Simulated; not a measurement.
# BN (P6_3/mmc): the host for defect calculations

Aim: the runs on the perfect crystal BN (P6_3/mmc) that a defect calculation needs first.

Main program and level: unnamed code; plane-wave PAW DFPT, PBEsol; dielectric tensors, Born charges and zone-centre modes of the host, in the first sound run; inputs show where later runs differ.

## 1. Set-up

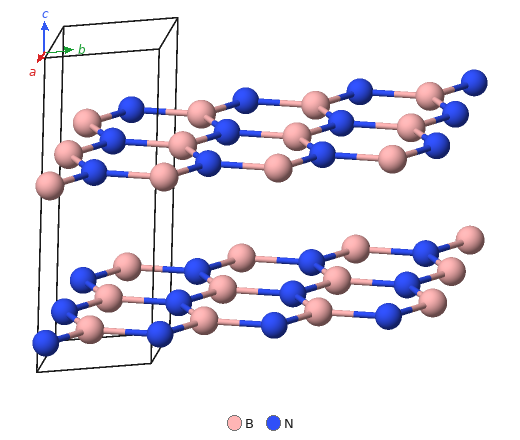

Start, viewed slightly off an axis; boron pink, nitrogen blue. 3×4×1 cells are drawn.

## 2. Dielectric tensors of the host

The response to a uniform electric field gives the electronic dielectric tensor.

The input, eps/input.yaml:

```yaml
crystal:
  lattice:
    - [2.504, 0.0, 0.0]
    - [-1.252, 2.168528, 0.0]
    - [0.0, 0.0, 6.661]
  atoms:
    - { symbol: B, position: [0.3333333333, 0.6666666667, 0.25] }
    - { symbol: B, position: [0.6666666667, 0.3333333333, 0.75] }
    - { symbol: "N", position: [0.6666666667, 0.3333333333, 0.25] }
    - { symbol: "N", position: [0.3333333333, 0.6666666667, 0.75] }
basis:
  ecutwfc: 420
hamiltonian:
  xc: pbesol
kpoints:
  mp_grid: { grid: [11, 11, 4] }
scf:
  occupations: { method: fixed }
  max_iter: 100
phonons:
  method: dfpt
  dielectric: true
  rigid_motions: translations
```

On the command line:

```console
$ dft run input.yaml --threads 12 --pin off --max-ram 56524MiB --backend cuda --events-out ev --progress --plain --runs-dir out
```

Numbers of over 12 decimals in the logs are rounded to 6 here.

What it wrote:

```text
Engine: dft, aarch64-unknown-linux-gnu
[...]
Pseudopotential: B, paw, valence charge 3, recommended cutoff 420 eV (normal), B.paw
Pseudopotential: N, paw, valence charge 5, recommended cutoff 420 eV (normal), N.paw
Functional definition: PBEsol
[...]
Crystal: 4 atoms, lattice volume = 36.169 Å³
Basis set: ecut = 420 eV, 713 PW (Γ), exchange–correlation on 36×36×96 points (8 copies of the dense FFT grid, shifted against one another)
Bands: 12, of which v1, the nominal top of the filled ones, is band 8 counted from 1 (7 counted from 0)
[...]
k-points: 138 of 484 (irreducible under 2 space group operations, time reversal used)
[...]
Functional: x = pbesol(κ = 0.804, μ = 0.123457), c = pbesol(β = 0.046)
SCF iter   1: F=—  HF=-1067.560452 eV  |F-HF|=—  |Δ(HF+E_count)|=         —  Δρ=8.62e-3  dr2=2.42e-2  ethr=1.77e-3  ⟨swp⟩=5.0  Hψ=8981  notcnv=0  defer=249
[...]
SCF iter   2: F=—  HF=-1067.554583 eV  |F-HF|=—  |Δ(HF+E_count)|=   5.87e-3  Δρ=3.03e-3  dr2=2.32e-3  ethr=1.51e-4  ⟨swp⟩=2.6  Hψ=3974  notcnv=0  defer=276
[...]
SCF iter   6: F=—  HF=-1067.554129 eV  |F-HF|=—  |Δ(HF+E_count)|=   6.66e-8  Δρ=1.35e-6  dr2=3.75e-10  ethr=3.10e-10  ⟨swp⟩=2.0  Hψ=2694  notcnv=0  defer=36
SCF iter   7: F=-1067.554129 eV  HF=-1067.554129 eV  |F-HF|=9.09e-13  |Δ(HF+E_count)|=   1.52e-9  Δρ=2.01e-7  dr2=9.21e-12  ethr=1.00e-12  ⟨swp⟩=8.7  Hψ=10342  notcnv=0
SCF 1 converged in 7 iterations: F = -1067.554129 eV  dr2 = 9.21e-12
[...]
SCF converged after 7 iterations
Free energy (F): -1067.554129 eV
[...]
Fermi energy:    4.654236 eV
--- Per-component energies (eV) ---
[...]
--- Band table (eV; the first three rows and the last of 138) ---
[...]
--- Phonons (Γ-DFPT): 4 representative perturbations + reference (Σ response iterations 16) ---
  k mesh reduced under 2 symmetry operations, with k and −k counted as one. Each operation leaves every solved perturbation unchanged. A smaller set is not considered because the run solves the response to a homogeneous field
  ASR residual: 1.747e-4 → 0.000e0 eV/Å²; symmetrization residual: 6.728e-11 eV/Å²
  ASR residual per site (eV/Å²): 4.72e-6 4.72e-6 1.75e-4 1.75e-4
  Γ frequencies (cm⁻¹): 0.00 0.00 0.00 44.39 44.39 99.12 742.01 791.42 1362.28 1362.28 1362.36 1362.36
  ε∞ (high-frequency dielectric tensor):
        4.791309    -0.000000     0.000000
        0.000000     4.791309     0.000000
        0.000000     0.000000     2.727416
  ε⁰ (static dielectric tensor: ions relaxed, cell fixed):
        6.559790     0.000000     0.000000
        0.000000     6.559790     0.000000
        0.000000     0.000000     3.172545
  ε⁰ − ε∞ (ionic part):
        1.768482     0.000000     0.000000
        0.000000     1.768482     0.000000
        0.000000     0.000000     0.445129
  softest optical mode at Γ: 44.39 cm⁻¹; the repairs (sum rule, projections) moved no ω² at Γ by more than (1.84 cm⁻¹)²
  Born effective charges Z* (e; rows j = field, columns β = displacement):
    site 0:
         2.71298   -0.00000    0.00000
         0.00000    2.71298    0.00000
         0.00000   -0.00000    0.74132
    site 1:
         2.71298    0.00000    0.00000
        -0.00000    2.71298    0.00000
        -0.00000   -0.00000    0.74132
    site 2:
        -2.71298    0.00000   -0.00000
        -0.00000   -2.71298   -0.00000
         0.00000    0.00000   -0.74132
    site 3:
        -2.71298    0.00000   -0.00000
         0.00000   -2.71298   -0.00000
        -0.00000    0.00000   -0.74132
  Z* charge neutrality: 9.313e-6 e pre-enforcement
  k-mesh period / interband length: 27.5 Å / 1.34 Å = 20.60 at k = (0.0909, 0.4545, 0.2500), direct gap 4.818 eV — 14 or more, which is no proof of convergence
  optical modes at Γ without the LO–TO term, one row a degenerate level:
      ω (cm⁻¹)  modes    IR ((D/Å)²/amu)
         44.39      2             0.0000
         99.12      1             0.0000
        742.01      1             4.1561
        791.42      1             0.0000
       1362.28      2             0.0000
       1362.36      2           111.3249
  optical modes at Γ + LO–TO along q̂ = [1.0000, 0.0000, 0.0000]:
      ω (cm⁻¹)  modes    IR ((D/Å)²/amu)
         44.39      2             0.0000
         99.12      1             0.0000
        742.01      1             4.1561
        791.42      1             0.0000
       1362.28      2             0.0000
       1362.36      1            55.6624
       1594.08      1            55.6624
  optical modes at Γ + LO–TO along q̂ = [0.0000, 1.0000, 0.0000]:
      ω (cm⁻¹)  modes    IR ((D/Å)²/amu)
         44.39      2             0.0000
         99.12      1             0.0000
        742.01      1             4.1561
        791.42      1             0.0000
       1362.28      2             0.0000
       1362.36      1            55.6624
       1594.08      1            55.6624
  optical modes at Γ + LO–TO along q̂ = [0.0000, 0.0000, 1.0000]:
      ω (cm⁻¹)  modes    IR ((D/Å)²/amu)
         44.39      2             0.0000
         99.12      1             0.0000
        791.42      1             0.0000
        800.27      1             4.1561
       1362.28      2             0.0000
       1362.36      2           111.3249
[...]
```

It took 4.3 s on 1 × NVIDIA GB200 with 12 threads of Arm Neoverse V2, shared host; peak memory 1.5 GiB; 14 s of CPU time.

Electronic dielectric tensor:

```
4.79 0.00 0.00
0.00 4.79 0.00
0.00 0.00 2.73
```

Static dielectric tensor:

```
6.56 0.00 0.00
0.00 6.56 0.00
0.00 0.00 3.17
```

The principal values of the electronic dielectric tensor are 2.73, 4.79 and 4.79. The principal values of the static dielectric tensor are 3.17, 6.56 and 6.56.

## 3. Primitive cell on a dense mesh

A dense mesh gives the host's converged energy, against which the supercell's sampling is tested.

This step: plane-wave PAW DFT, PBEsol; single point of the host's primitive cell on a dense mesh.

The input, dense/input.yaml:

```yaml
crystal:
  lattice:
    - [2.504, 0.0, 0.0]
    - [-1.252, 2.168528, 0.0]
    - [0.0, 0.0, 6.661]
  atoms:
    - { symbol: B, position: [0.3333333333, 0.6666666667, 0.25] }
    - { symbol: B, position: [0.6666666667, 0.3333333333, 0.75] }
    - { symbol: "N", position: [0.6666666667, 0.3333333333, 0.25] }
    - { symbol: "N", position: [0.3333333333, 0.6666666667, 0.75] }
basis:
  ecutwfc: 420
  xc_grid: 2
hamiltonian:
  xc: pbesol
kpoints:
  mp_grid: { grid: [13, 13, 4] }
scf:
  occupations: { method: fermi_dirac, width: 0.01 }
  max_iter: 80
```

What it wrote:

```text
[...]
Crystal: 4 atoms, lattice volume = 36.169 Å³
Basis set: ecut = 420 eV, 713 PW (Γ), exchange–correlation on 36×36×90 points (8 copies of the dense FFT grid, shifted against one another)
Bands: 12, of which v1, the nominal top of the filled ones, is band 8 counted from 1 (7 counted from 0)
[...]
k-points: 63 of 676
[...]
SCF iter   1: F=—  HF=-1067.560620 eV  |F-HF|=—  |Δ(HF+E_count)|=         —  Δρ=8.62e-3  dr2=2.42e-2  ethr=1.77e-3  ⟨swp⟩=6.1  Hψ=4771  notcnv=0
[...]
SCF iter   2: F=—  HF=-1067.554753 eV  |F-HF|=—  |Δ(HF+E_count)|=   5.87e-3  Δρ=3.01e-3  dr2=2.29e-3  ethr=1.51e-4  ⟨swp⟩=2.7  Hψ=1949  notcnv=0
[...]
SCF iter   5: F=—  HF=-1067.554310 eV  |F-HF|=—  |Δ(HF+E_count)|=   2.26e-5  Δρ=1.81e-5  dr2=5.81e-8  ethr=2.03e-8  ⟨swp⟩=2.2  Hψ=1164  notcnv=0
SCF iter   6: F=-1067.554310 eV  HF=-1067.554310 eV  |F-HF|=1.24e-9  |Δ(HF+E_count)|=   6.77e-8  Δρ=1.33e-6  dr2=3.52e-10  ethr=3.63e-10  ⟨swp⟩=1.0  Hψ=2235  notcnv=0
SCF 1 converged in 6 iterations: F = -1067.554310 eV  dr2 = 3.52e-10
[...]
SCF converged after 6 iterations
Free energy (F): -1067.554310 eV
[...]
Fermi energy:    6.771696 eV
[...]
```

It took 1.3 s on 1 × NVIDIA GB200 with 12 threads; peak memory 1 GiB; 1.7 s of CPU time.

[end of part 1 of 3]

[Logs are printed without paths, hosts, clocks, repeated set-up lines and the standing remarks that a program may print on its own settings, such as how far it seeks lower states.]

[Hosts, paths, dates, database ids (printed as entryN), source tags and the programs' standing remarks are cut or masked in the printed files.]

[Runs of the host that timed out are not shown.]

[For some hosts the program warned that the k-mesh of the response run may be too coarse for force constants and the static dielectric constant; such warnings are not always shown.]
